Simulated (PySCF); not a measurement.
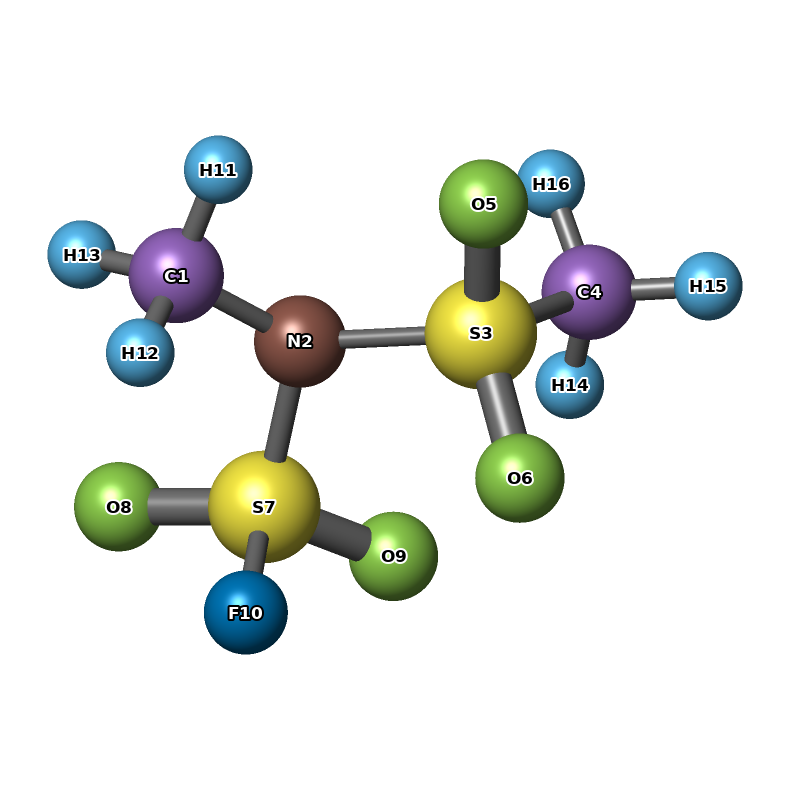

The thickness of each stick grows with its Mayer bond order. The computed structure is the end point of a GFN2-xTB optimisation. No frequency run is at hand to confirm it as a minimum. Level of theory: PBE0/pcSseg-1 (PySCF 2.14.0).

Which bond between heavy atoms has the lowest Mayer bond order?

Answer. N2–S3, 0.76, at 1.710 Å.

List the Mayer bond orders of C1–N2, N2–S3, N2–S7, S3–C4, S3–O5, S3–O6, S7–O8, S7–O9, S7–F10 (bonds between heavy atoms, one of each equivalent set).

| bond | Mayer order | length (Å) |
| --- | --- | --- |
| C1–N2 | 0.86 | 1.450 |
| N2–S3 | 0.76 | 1.710 |
| N2–S7 | 0.99 | 1.624 |
| S3–C4 | 0.94 | 1.790 |
| S3–O5 | 1.77 | 1.429 |
| S3–O6 | 1.82 | 1.420 |
| S7–O8 | 1.87 | 1.412 |
| S7–O9 | 1.82 | 1.411 |
| S7–F10 | 0.86 | 1.611 |

The PBE0/pcSseg-1 NMR shielding run behind this (16 atoms in its input) needed 2.5 min of wall time on one thread (processor not recorded).
